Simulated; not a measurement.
# B2PLYP/STO-3G run of COS (carbonyl sulfide)

Aim: the electronic atomisation energy of COS (carbonyl sulfide) at B2PLYP/STO-3G, from 4 runs. 

The results are computed with an electronic-structure code.

## (1) Starting point

COS: 3 atoms, total charge 0, spin state singlet. As SMILES, `O=C=S`. The coordinates come from a PBE0-D4/def2-TZVP relaxation.

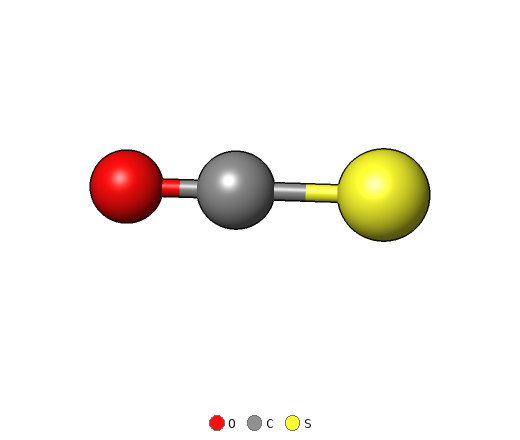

The structure, seen from a chosen angle (oxygen red, carbon grey, sulfur yellow).

## (2) The energy at B2PLYP/STO-3G

Contents of input.yaml:

```yaml
crystal:
  periodic: [false, false, false]
  atoms:
    - {symbol: O, position_ang: [0.921990, 0.684410, 0.582150]}
    - {symbol: C, position_ang: [0.096740, 0.071800, 0.061080]}
    - {symbol: S, position_ang: [-1.018720, -0.756210, -0.643230]}
basis:
  gaussian:
    orbitals: STO-3G
magnetization:
  spin_polarized: false
hamiltonian:
  xc: {name: B2PLYP}
correlation:
  frozen_orbitals: {C: 1, O: 1, S: 5}
accuracy: high
```

Launch:

```
$ dft run input.yaml --threads 1 --pin off --max-ram 3480MiB --events-out events.jsonl --progress --plain --runs-dir runs
```

What it wrote:

```text
Warning: RAYON_NUM_THREADS=1 ignored (pool sized by the plan → 1); use --threads N
Functional definition: B2PLYP
  name "B2PLYP"
  parameter a = 0.53
  parameter c = 0.27
  exchange = (1 - a)*b88_x + a*exact_x
  correlation = (1 - c)*lyp_c + c*(mp2_os + mp2_ss)
325 factors; integrals over basis functions are off by at most 2.3e-8 eV
mean field evaluation 1: about -13745.6505 eV, gradient 2.9e1 eV
mean field evaluation 2: about -13745.6458 eV, gradient 2.9e1 eV
mean field evaluation 4: about -13747.9168 eV, gradient 2.0e0 eV
mean field evaluation 8: about -13747.9314 eV, gradient 7.4e-2 eV
mean field evaluation 16: about -13747.9315 eV, gradient 6.4e-7 eV
mean field -13747.93145104 eV, -505.2271621431 hartree, gradient 6.6e-8 eV, S^2 0.000000; 0 other end points of the search recorded, 0 dependent functions left out
7 core orbitals not correlated: weight in the atoms' cores, before any rotation towards them, 1.000 or more for the frozen orbitals, at most 0.000 for the correlated occupied ones
reference -13747.93146367 eV, -505.2271626071 hartree; 8, 8 occupied and 4, 4 virtual orbitals, 325 factors
second order -6.87918525 eV of doubles, -0.00000000 eV of singles
Total energy: -13749.78884368 eV, -505.2954200638 hartree
```

Run time: 0.5 s. Hardware: 1 thread of Intel Xeon 6975P-C (Granite Rapids), shared host.

## (3) The C atom

Contents of in.yaml:

```yaml
crystal:
  periodic: [false, false, false]
  atoms:
    - {symbol: C, position_ang: [0.000000, 0.000000, 0.000000]}
basis:
  gaussian:
    orbitals: STO-3G
magnetization:
  spin_polarized: true
  initial_magnetization: 2
accuracy: high
hamiltonian:
  xc: {name: B2PLYP}
correlation:
  frozen_orbitals: {C: 1}
```

Run the same way, it converges to -37.30786 Eh (log not shown).

## (4) The O atom, same level

Contents of run.yaml:

```yaml
crystal:
  periodic: [false, false, false]
  atoms:
    - {symbol: O, position_ang: [0.000000, 0.000000, 0.000000]}
basis:
  gaussian: {orbitals: STO-3G}
accuracy: high
correlation: {frozen_orbitals: {O: 1}}
hamiltonian: {xc: {name: B2PLYP}}
magnetization: {spin_polarized: true, initial_magnetization: 2}
```

Run the same way, it converges to -73.96694 Eh (log not shown).

## (5) The S atom, same level

Contents of molecule.yaml:

```yaml
crystal:
  periodic: [false, false, false]
  atoms:
    - {symbol: S, position_ang: [0.000000, 0.000000, 0.000000]}
basis:
  gaussian:
    orbitals: STO-3G
magnetization:
  spin_polarized: true
  initial_magnetization: 2
hamiltonian:
  xc: {name: B2PLYP}
correlation:
  frozen_orbitals: {S: 5}
accuracy: high
```

Run the same way, it converges to -393.52933 Eh (log not shown).

## (6) Summary of results

Level: B2PLYP/STO-3G, 7 core orbitals frozen.

```
                     quantity          value
       molecule: total energy  -505.29542 Eh
         C atom: total energy   -37.30786 Eh
                 C atom: ⟨S²⟩          2.000
         O atom: total energy   -73.96694 Eh
                 O atom: ⟨S²⟩          2.000
         S atom: total energy  -393.52933 Eh
                 S atom: ⟨S²⟩          2.000
electronic atomisation energy      13.369 eV
```

What this shows: Taking the molecule apart into free atoms costs 13.37 eV (308 kcal/mol), before zero-point energy and without spin-orbit coupling.
